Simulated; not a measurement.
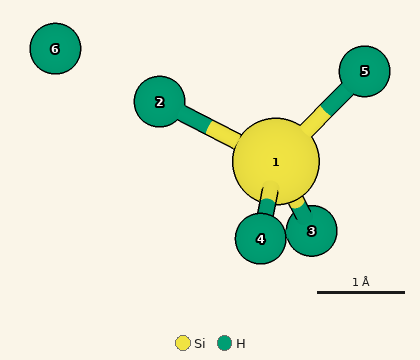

The starting structure (ball-and-stick view, seen at an oblique angle; atoms are numbered from 1 in the order of the input). Bond lengths as drawn: H–Si 1.49 to 1.54 Å.

# Molecular dynamics of SiH$_{5}$ (part 1 of 3)

- system: SiH$_{5}$, multiplicity 2
- method: UKS B3LYP/def2-SVP

It belongs to a series of runs on one base structure; here: dynamics from the highest image of the converged band. Figures and captions count atoms from 1; the log counts them from 0 in places.

Input file
```yaml
crystal:
  periodic: [false, false, false]
  atoms:
    - { symbol: Si, position_ang: [-0.001994, 2.0e-06, -0.016923] }
    - { symbol: H, position_ang: [-0.006495, 7.0e-06, 1.527349] }
    - { symbol: H, position_ang: [1.41057, 0.0, -0.492176] }
    - { symbol: H, position_ang: [-0.70458, 1.22111, -0.503343] }
    - { symbol: H, position_ang: [-0.704581, -1.221111, -0.503329] }
    - { symbol: H, position_ang: [0.00848, -9.0e-06, 2.909823] }
magnetization:
  spin_polarized: true
  initial_magnetization: 1
basis:
  gaussian: { orbitals: def2-SVP }
hamiltonian:
  xc: b3lyp
md:
  timestep: 0.5
  n_steps: 200
  ensemble: nve
  temperature: 300.0
  initial_velocities: maxwell_boltzmann
  seed: 5124
```

Launched with:
```bash
dft run input.yaml --threads 1 --pin off --max-ram 2048MiB --backend cpu --events-out ev --progress --plain --runs-dir out
```

Output
```
Engine: dft, aarch64-unknown-linux-gnu
Functional definition: B3LYP
  parameter a0 = 0.2
  parameter ax = 0.72
  parameter ac = 0.81
  exchange = (1 - a0 - ax)*slater_x + ax*b88_x + a0*exact_x
  correlation = (1 - ac)*vwn_rpa_c + ac*lyp_c
449 factors; integrals over basis functions are off by at most 6.8e-4 eV
mean field evaluation 1: about -7953.8085 eV, gradient 5.6e0 eV
mean field evaluation 2: about -7954.1171 eV, gradient 1.8e0 eV
mean field evaluation 4: about -7954.1560 eV, gradient 1.6e-1 eV
mean field evaluation 8: about -7954.1569 eV, gradient 6.6e-3 eV
mean field -7954.15685545 eV, -292.3098729165 hartree, gradient 2.5e-5 eV, S^2 0.753696; 0 other end points of the search recorded, 0 dependent functions left out
the calculation of the forces begins
reference -7954.15709038 eV, -292.3098815503 hartree; 10, 9 occupied and 33, 34 virtual orbitals, 449 factors
md step     0: t =     0.00 fs  T =   300.0 K  F+E_penalty+E_count = -7954.15685545 eV  E_kin = 0.155112 eV  conserved = -7954.00174345 eV  (21 SCF iters)
these checks for a lower state are left out or cut short: starts, cluster_reference, orbital_swaps, neighbouring_geometries, increment
449 factors; integrals over basis functions are off by at most 6.9e-4 eV
mean field evaluation 16: about -7954.1531 eV, gradient 1.0e-3 eV
mean field -7954.15350805 eV, -292.3097499018 hartree, gradient 2.4e-5 eV, S^2 0.753569; 0 other end points of the search recorded, 0 dependent functions left out
the calculation of the forces begins
reference -7954.15374355 eV, -292.3097585563 hartree; 10, 9 occupied and 33, 34 virtual orbitals, 449 factors
md step     1: t =     0.50 fs  T =   293.7 K  F+E_penalty+E_count = -7954.15350805 eV  E_kin = 0.151829 eV  conserved = -7954.00167902 eV  (22 SCF iters)
[... from here on the SCF iterations and repeated set-up lines of each step are left out, up to the last step ...]
md step     2: t =     1.00 fs  T =   275.3 K  F+E_penalty+E_count = -7954.14392314 eV  E_kin = 0.142359 eV  conserved = -7954.00156398 eV  (22 SCF iters)
md step     3: t =     1.50 fs  T =   248.3 K  F+E_penalty+E_count = -7954.12982697 eV  E_kin = 0.128406 eV  conserved = -7954.00142089 eV  (22 SCF iters)
md step     4: t =     2.00 fs  T =   216.9 K  F+E_penalty+E_count = -7954.11341320 eV  E_kin = 0.112140 eV  conserved = -7954.00127313 eV  (21 SCF iters)
md step     5: t =     2.50 fs  T =   185.4 K  F+E_penalty+E_count = -7954.09698002 eV  E_kin = 0.095841 eV  conserved = -7954.00113938 eV  (21 SCF iters)
md step     6: t =     3.00 fs  T =   157.8 K  F+E_penalty+E_count = -7954.08263245 eV  E_kin = 0.081600 eV  conserved = -7954.00103287 eV  (21 SCF iters)
md step     7: t =     3.50 fs  T =   137.5 K  F+E_penalty+E_count = -7954.07206071 eV  E_kin = 0.071098 eV  conserved = -7954.00096228 eV  (21 SCF iters)
md step     8: t =     4.00 fs  T =   126.6 K  F+E_penalty+E_count = -7954.06639073 eV  E_kin = 0.065458 eV  conserved = -7954.00093267 eV  (21 SCF iters)
md step     9: t =     4.50 fs  T =   126.0 K  F+E_penalty+E_count = -7954.06609704 eV  E_kin = 0.065151 eV  conserved = -7954.00094591 eV  (21 SCF iters)
md step    10: t =     5.00 fs  T =   135.3 K  F+E_penalty+E_count = -7954.07097058 eV  E_kin = 0.069970 eV  conserved = -7954.00100098 eV  (21 SCF iters)
md step    11: t =     5.50 fs  T =   152.9 K  F+E_penalty+E_count = -7954.08013730 eV  E_kin = 0.079044 eV  conserved = -7954.00109374 eV  (21 SCF iters)
md step    12: t =     6.00 fs  T =   175.8 K  F+E_penalty+E_count = -7954.09213103 eV  E_kin = 0.090915 eV  conserved = -7954.00121634 eV  (21 SCF iters)
md step    13: t =     6.50 fs  T =   200.5 K  F+E_penalty+E_count = -7954.10502905 eV  E_kin = 0.103673 eV  conserved = -7954.00135655 eV  (21 SCF iters)
md step    14: t =     7.00 fs  T =   222.7 K  F+E_penalty+E_count = -7954.11666000 eV  E_kin = 0.115164 eV  conserved = -7954.00149635 eV  (21 SCF iters)
md step    15: t =     7.50 fs  T =   238.4 K  F+E_penalty+E_count = -7954.12489165 eV  E_kin = 0.123279 eV  conserved = -7954.00161288 eV  (21 SCF iters)
md step    16: t =     8.00 fs  T =   244.3 K  F+E_penalty+E_count = -7954.12798937 eV  E_kin = 0.126307 eV  conserved = -7954.00168269 eV  (22 SCF iters)
md step    17: t =     8.50 fs  T =   238.5 K  F+E_penalty+E_count = -7954.12499836 eV  E_kin = 0.123316 eV  conserved = -7954.00168248 eV  (21 SCF iters)
md step    18: t =     9.00 fs  T =   221.4 K  F+E_penalty+E_count = -7954.11608577 eV  E_kin = 0.114487 eV  conserved = -7954.00159851 eV  (20 SCF iters)
md step    19: t =     9.50 fs  T =   195.9 K  F+E_penalty+E_count = -7954.10272412 eV  E_kin = 0.101288 eV  conserved = -7954.00143605 eV  (21 SCF iters)
md step    20: t =    10.00 fs  T =   167.0 K  F+E_penalty+E_count = -7954.08759247 eV  E_kin = 0.086370 eV  conserved = -7954.00122226 eV  (20 SCF iters)
md step    21: t =    10.50 fs  T =   141.4 K  F+E_penalty+E_count = -7954.07412952 eV  E_kin = 0.073124 eV  conserved = -7954.00100558 eV  (20 SCF iters)
md step    22: t =    11.00 fs  T =   125.6 K  F+E_penalty+E_count = -7954.06577235 eV  E_kin = 0.064929 eV  conserved = -7954.00084374 eV  (20 SCF iters)
md step    23: t =    11.50 fs  T =   124.3 K  F+E_penalty+E_count = -7954.06506723 eV  E_kin = 0.064283 eV  conserved = -7954.00078448 eV  (20 SCF iters)
md step    24: t =    12.00 fs  T =   139.4 K  F+E_penalty+E_count = -7954.07294216 eV  E_kin = 0.072095 eV  conserved = -7954.00084711 eV  (20 SCF iters)
md step    25: t =    12.50 fs  T =   169.0 K  F+E_penalty+E_count = -7954.08841414 eV  E_kin = 0.087400 eV  conserved = -7954.00101452 eV  (20 SCF iters)
md step    26: t =    13.00 fs  T =   208.1 K  F+E_penalty+E_count = -7954.10884904 eV  E_kin = 0.107609 eV  conserved = -7954.00124017 eV  (20 SCF iters)
md step    27: t =    13.50 fs  T =   249.9 K  F+E_penalty+E_count = -7954.13067154 eV  E_kin = 0.129206 eV  conserved = -7954.00146599 eV  (20 SCF iters)
md step    28: t =    14.00 fs  T =   287.4 K  F+E_penalty+E_count = -7954.15025897 eV  E_kin = 0.148617 eV  conserved = -7954.00164194 eV  (20 SCF iters)
md step    29: t =    14.50 fs  T =   315.2 K  F+E_penalty+E_count = -7954.16472557 eV  E_kin = 0.162987 eV  conserved = -7954.00173840 eV  (22 SCF iters)
md step    30: t =    15.00 fs  T =   330.1 K  F+E_penalty+E_count = -7954.17240198 eV  E_kin = 0.170653 eV  conserved = -7954.00174901 eV  (21 SCF iters)
md step    31: t =    15.50 fs  T =   331.3 K  F+E_penalty+E_count = -7954.17295988 eV  E_kin = 0.171274 eV  conserved = -7954.00168591 eV  (21 SCF iters)
md step    32: t =    16.00 fs  T =   320.4 K  F+E_penalty+E_count = -7954.16724852 eV  E_kin = 0.165677 eV  conserved = -7954.00157168 eV  (20 SCF iters)
md step    33: t =    16.50 fs  T =   300.8 K  F+E_penalty+E_count = -7954.15696120 eV  E_kin = 0.155530 eV  conserved = -7954.00143109 eV  (20 SCF iters)
md step    34: t =    17.00 fs  T =   276.5 K  F+E_penalty+E_count = -7954.14424776 eV  E_kin = 0.142961 eV  conserved = -7954.00128637 eV  (21 SCF iters)
md step    35: t =    17.50 fs  T =   251.8 K  F+E_penalty+E_count = -7954.13135264 eV  E_kin = 0.130196 eV  conserved = -7954.00115650 eV  (21 SCF iters)
md step    36: t =    18.00 fs  T =   230.7 K  F+E_penalty+E_count = -7954.12031537 eV  E_kin = 0.119261 eV  conserved = -7954.00105447 eV  (20 SCF iters)
md step    37: t =    18.50 fs  T =   216.2 K  F+E_penalty+E_count = -7954.11275230 eV  E_kin = 0.111764 eV  conserved = -7954.00098863 eV  (21 SCF iters)
md step    38: t =    19.00 fs  T =   210.3 K  F+E_penalty+E_count = -7954.10971145 eV  E_kin = 0.108748 eV  conserved = -7954.00096373 eV  (19 SCF iters)
md step    39: t =    19.50 fs  T =   213.9 K  F+E_penalty+E_count = -7954.11159044 eV  E_kin = 0.110609 eV  conserved = -7954.00098129 eV  (20 SCF iters)
md step    40: t =    20.00 fs  T =   226.4 K  F+E_penalty+E_count = -7954.11810942 eV  E_kin = 0.117069 eV  conserved = -7954.00103995 eV  (21 SCF iters)
md step    41: t =    20.50 fs  T =   246.0 K  F+E_penalty+E_count = -7954.12833496 eV  E_kin = 0.127200 eV  conserved = -7954.00113526 eV  (20 SCF iters)
md step    42: t =    21.00 fs  T =   269.8 K  F+E_penalty+E_count = -7954.14075775 eV  E_kin = 0.139499 eV  conserved = -7954.00125900 eV  (21 SCF iters)
md step    43: t =    21.50 fs  T =   294.0 K  F+E_penalty+E_count = -7954.15343260 eV  E_kin = 0.152034 eV  conserved = -7954.00139866 eV  (21 SCF iters)
md step    44: t =    22.00 fs  T =   314.6 K  F+E_penalty+E_count = -7954.16419014 eV  E_kin = 0.162653 eV  conserved = -7954.00153677 eV  (20 SCF iters)
md step    45: t =    22.50 fs  T =   327.4 K  F+E_penalty+E_count = -7954.17092361 eV  E_kin = 0.169273 eV  conserved = -7954.00165033 eV  (21 SCF iters)
md step    46: t =    23.00 fs  T =   329.2 K  F+E_penalty+E_count = -7954.17194464 eV  E_kin = 0.170229 eV  conserved = -7954.00171542 eV  (20 SCF iters)
md step    47: t =    23.50 fs  T =   318.5 K  F+E_penalty+E_count = -7954.16636208 eV  E_kin = 0.164652 eV  conserved = -7954.00171040 eV  (21 SCF iters)
md step    48: t =    24.00 fs  T =   295.5 K  F+E_penalty+E_count = -7954.15441262 eV  E_kin = 0.152791 eV  conserved = -7954.00162211 eV  (20 SCF iters)
md step    49: t =    24.50 fs  T =   263.4 K  F+E_penalty+E_count = -7954.13763680 eV  E_kin = 0.136182 eV  conserved = -7954.00145525 eV  (21 SCF iters)
md step    50: t =    25.00 fs  T =   227.3 K  F+E_penalty+E_count = -7954.11878018 eV  E_kin = 0.117543 eV  conserved = -7954.00123692 eV  (20 SCF iters)
md step    51: t =    25.50 fs  T =   194.1 K  F+E_penalty+E_count = -7954.10135183 eV  E_kin = 0.100337 eV  conserved = -7954.00101466 eV  (21 SCF iters)
md step    52: t =    26.00 fs  T =   170.3 K  F+E_penalty+E_count = -7954.08887751 eV  E_kin = 0.088032 eV  conserved = -7954.00084520 eV  (19 SCF iters)
md step    53: t =    26.50 fs  T =   161.0 K  F+E_penalty+E_count = -7954.08402495 eV  E_kin = 0.083249 eV  conserved = -7954.00077594 eV  (19 SCF iters)
md step    54: t =    27.00 fs  T =   168.4 K  F+E_penalty+E_count = -7954.08788032 eV  E_kin = 0.087053 eV  conserved = -7954.00082708 eV  (16 SCF iters)
md step    55: t =    27.50 fs  T =   190.8 K  F+E_penalty+E_count = -7954.09964221 eV  E_kin = 0.098659 eV  conserved = -7954.00098333 eV  (19 SCF iters)
md step    56: t =    28.00 fs  T =   223.7 K  F+E_penalty+E_count = -7954.11685299 eV  E_kin = 0.115653 eV  conserved = -7954.00120022 eV  (19 SCF iters)
md step    57: t =    28.50 fs  T =   260.4 K  F+E_penalty+E_count = -7954.13607618 eV  E_kin = 0.134655 eV  conserved = -7954.00142121 eV  (19 SCF iters)
md step    58: t =    29.00 fs  T =   294.3 K  F+E_penalty+E_count = -7954.15376729 eV  E_kin = 0.152171 eV  conserved = -7954.00159665 eV  (19 SCF iters)
md step    59: t =    29.50 fs  T =   319.8 K  F+E_penalty+E_count = -7954.16705211 eV  E_kin = 0.165356 eV  conserved = -7954.00169619 eV  (19 SCF iters)
md step    60: t =    30.00 fs  T =   333.6 K  F+E_penalty+E_count = -7954.17421668 eV  E_kin = 0.172505 eV  conserved = -7954.00171218 eV  (19 SCF iters)
md step    61: t =    30.50 fs  T =   335.0 K  F+E_penalty+E_count = -7954.17485208 eV  E_kin = 0.173196 eV  conserved = -7954.00165577 eV  (20 SCF iters)
md step    62: t =    31.00 fs  T =   325.2 K  F+E_penalty+E_count = -7954.16971056 eV  E_kin = 0.168163 eV  conserved = -7954.00154774 eV  (22 SCF iters)
md step    63: t =    31.50 fs  T =   307.5 K  F+E_penalty+E_count = -7954.16039061 eV  E_kin = 0.158979 eV  conserved = -7954.00141209 eV  (20 SCF iters)
md step    64: t =    32.00 fs  T =   285.6 K  F+E_penalty+E_count = -7954.14895958 eV  E_kin = 0.147688 eV  conserved = -7954.00127167 eV  (19 SCF iters)
md step    65: t =    32.50 fs  T =   263.9 K  F+E_penalty+E_count = -7954.13759386 eV  E_kin = 0.136449 eV  conserved = -7954.00114516 eV  (20 SCF iters)
md step    66: t =    33.00 fs  T =   246.1 K  F+E_penalty+E_count = -7954.12828047 eV  E_kin = 0.127235 eV  conserved = -7954.00104556 eV  (20 SCF iters)
md step    67: t =    33.50 fs  T =   235.2 K  F+E_penalty+E_count = -7954.12259626 eV  E_kin = 0.121615 eV  conserved = -7954.00098167 eV  (20 SCF iters)
md step    68: t =    34.00 fs  T =   233.3 K  F+E_penalty+E_count = -7954.12155799 eV  E_kin = 0.120600 eV  conserved = -7954.00095829 eV  (16 SCF iters)
md step    69: t =    34.50 fs  T =   240.9 K  F+E_penalty+E_count = -7954.12553719 eV  E_kin = 0.124559 eV  conserved = -7954.00097779 eV  (18 SCF iters)
md step    70: t =    35.00 fs  T =   257.6 K  F+E_penalty+E_count = -7954.13422631 eV  E_kin = 0.133188 eV  conserved = -7954.00103837 eV  (19 SCF iters)
md step    71: t =    35.50 fs  T =   281.5 K  F+E_penalty+E_count = -7954.14665985 eV  E_kin = 0.145524 eV  conserved = -7954.00113618 eV  (20 SCF iters)
md step    72: t =    36.00 fs  T =   309.5 K  F+E_penalty+E_count = -7954.16128607 eV  E_kin = 0.160023 eV  conserved = -7954.00126330 eV  (19 SCF iters)
md step    73: t =    36.50 fs  T =   337.9 K  F+E_penalty+E_count = -7954.17610253 eV  E_kin = 0.174695 eV  conserved = -7954.00140766 eV  (20 SCF iters)
md step    74: t =    37.00 fs  T =   362.3 K  F+E_penalty+E_count = -7954.18886233 eV  E_kin = 0.187311 eV  conserved = -7954.00155141 eV  (20 SCF iters)
md step    75: t =    37.50 fs  T =   378.5 K  F+E_penalty+E_count = -7954.19736052 eV  E_kin = 0.195688 eV  conserved = -7954.00167209 eV  (19 SCF iters)
md step    76: t =    38.00 fs  T =   383.0 K  F+E_penalty+E_count = -7954.19979094 eV  E_kin = 0.198044 eV  conserved = -7954.00174683 eV  (20 SCF iters)
md step    77: t =    38.50 fs  T =   374.0 K  F+E_penalty+E_count = -7954.19512648 eV  E_kin = 0.193377 eV  conserved = -7954.00174986 eV  (19 SCF iters)
md step    78: t =    39.00 fs  T =   351.6 K  F+E_penalty+E_count = -7954.18347389 eV  E_kin = 0.181806 eV  conserved = -7954.00166828 eV  (19 SCF iters)
md step    79: t =    39.50 fs  T =   318.7 K  F+E_penalty+E_count = -7954.16626447 eV  E_kin = 0.164759 eV  conserved = -7954.00150525 eV  (19 SCF iters)
md step    80: t =    40.00 fs  T =   280.2 K  F+E_penalty+E_count = -7954.14618083 eV  E_kin = 0.144894 eV  conserved = -7954.00128664 eV  (19 SCF iters)
md step    81: t =    40.50 fs  T =   243.1 K  F+E_penalty+E_count = -7954.12673421 eV  E_kin = 0.125675 eV  conserved = -7954.00105960 eV  (19 SCF iters)
md step    82: t =    41.00 fs  T =   214.0 K  F+E_penalty+E_count = -7954.11152354 eV  E_kin = 0.110642 eV  conserved = -7954.00088162 eV  (19 SCF iters)
md step    83: t =    41.50 fs  T =   198.3 K  F+E_penalty+E_count = -7954.10334913 eV  E_kin = 0.102547 eV  conserved = -7954.00080183 eV  (16 SCF iters)
md step    84: t =    42.00 fs  T =   198.5 K  F+E_penalty+E_count = -7954.10346378 eV  E_kin = 0.102622 eV  conserved = -7954.00084222 eV  (17 SCF iters)
md step    85: t =    42.50 fs  T =   213.2 K  F+E_penalty+E_count = -7954.11123801 eV  E_kin = 0.110249 eV  conserved = -7954.00098874 eV  (20 SCF iters)
md step    86: t =    43.00 fs  T =   238.2 K  F+E_penalty+E_count = -7954.12437113 eV  E_kin = 0.123174 eV  conserved = -7954.00119733 eV  (22 SCF iters)
md step    87: t =    43.50 fs  T =   267.2 K  F+E_penalty+E_count = -7954.13956204 eV  E_kin = 0.138151 eV  conserved = -7954.00141111 eV  (20 SCF iters)
md step    88: t =    44.00 fs  T =   293.6 K  F+E_penalty+E_count = -7954.15338396 eV  E_kin = 0.151804 eV  conserved = -7954.00157989 eV  (20 SCF iters)
md step    89: t =    44.50 fs  T =   312.2 K  F+E_penalty+E_count = -7954.16306958 eV  E_kin = 0.161396 eV  conserved = -7954.00167311 eV  (20 SCF iters)
md step    90: t =    45.00 fs  T =   319.7 K  F+E_penalty+E_count = -7954.16700433 eV  E_kin = 0.165321 eV  conserved = -7954.00168327 eV  (20 SCF iters)
md step    91: t =    45.50 fs  T =   315.7 K  F+E_penalty+E_count = -7954.16486845 eV  E_kin = 0.163247 eV  conserved = -7954.00162155 eV  (19 SCF iters)
md step    92: t =    46.00 fs  T =   301.7 K  F+E_penalty+E_count = -7954.15748833 eV  E_kin = 0.155978 eV  conserved = -7954.00151000 eV  (19 SCF iters)
md step    93: t =    46.50 fs  T =   280.7 K  F+E_penalty+E_count = -7954.14651301 eV  E_kin = 0.145140 eV  conserved = -7954.00137300 eV  (18 SCF iters)
md step    94: t =    47.00 fs  T =   256.8 K  F+E_penalty+E_count = -7954.13403264 eV  E_kin = 0.132800 eV  conserved = -7954.00123263 eV  (19 SCF iters)
md step    95: t =    47.50 fs  T =   234.2 K  F+E_penalty+E_count = -7954.12221974 eV  E_kin = 0.121112 eV  conserved = -7954.00110780 eV  (19 SCF iters)
md step    96: t =    48.00 fs  T =   216.7 K  F+E_penalty+E_count = -7954.11303139 eV  E_kin = 0.112020 eV  conserved = -7954.00101140 eV  (19 SCF iters)
md step    97: t =    48.50 fs  T =   207.0 K  F+E_penalty+E_count = -7954.10799252 eV  E_kin = 0.107041 eV  conserved = -7954.00095174 eV  (19 SCF iters)
md step    98: t =    49.00 fs  T =   207.2 K  F+E_penalty+E_count = -7954.10805189 eV  E_kin = 0.107118 eV  conserved = -7954.00093350 eV  (17 SCF iters)
md step    99: t =    49.50 fs  T =   217.7 K  F+E_penalty+E_count = -7954.11350129 eV  E_kin = 0.112543 eV  conserved = -7954.00095813 eV  (17 SCF iters)
md step   100: t =    50.00 fs  T =   237.7 K  F+E_penalty+E_count = -7954.12394962 eV  E_kin = 0.122926 eV  conserved = -7954.00102411 eV  (19 SCF iters)
md step   101: t =    50.50 fs  T =   265.4 K  F+E_penalty+E_count = -7954.13834799 eV  E_kin = 0.137221 eV  conserved = -7954.00112682 eV  (19 SCF iters)
md step   102: t =    51.00 fs  T =   297.5 K  F+E_penalty+E_count = -7954.15506890 eV  E_kin = 0.153811 eV  conserved = -7954.00125809 eV  (18 SCF iters)
md step   103: t =    51.50 fs  T =   330.0 K  F+E_penalty+E_count = -7954.17204779 eV  E_kin = 0.170642 eV  conserved = -7954.00140533 eV  (18 SCF iters)
md step   104: t =    52.00 fs  T =   358.7 K  F+E_penalty+E_count = -7954.18699550 eV  E_kin = 0.185446 eV  conserved = -7954.00154998 eV  (20 SCF iters)
md step   105: t =    52.50 fs  T =   379.1 K  F+E_penalty+E_count = -7954.19769102 eV  E_kin = 0.196020 eV  conserved = -7954.00167068 eV  (20 SCF iters)
md step   106: t =    53.00 fs  T =   388.0 K  F+E_penalty+E_count = -7954.20233291 eV  E_kin = 0.200591 eV  conserved = -7954.00174208 eV  (19 SCF iters)
md step   107: t =    53.50 fs  T =   383.3 K  F+E_penalty+E_count = -7954.19992315 eV  E_kin = 0.198180 eV  conserved = -7954.00174308 eV  (20 SCF iters)
```

The B3LYP/def2-SVP dynamics run behind this (6 atoms in its input) took 2.9 min on one thread of Arm Neoverse V2, with a peak memory of 0.092 GiB. The host was shared, so the time is rough. The program was a development build.
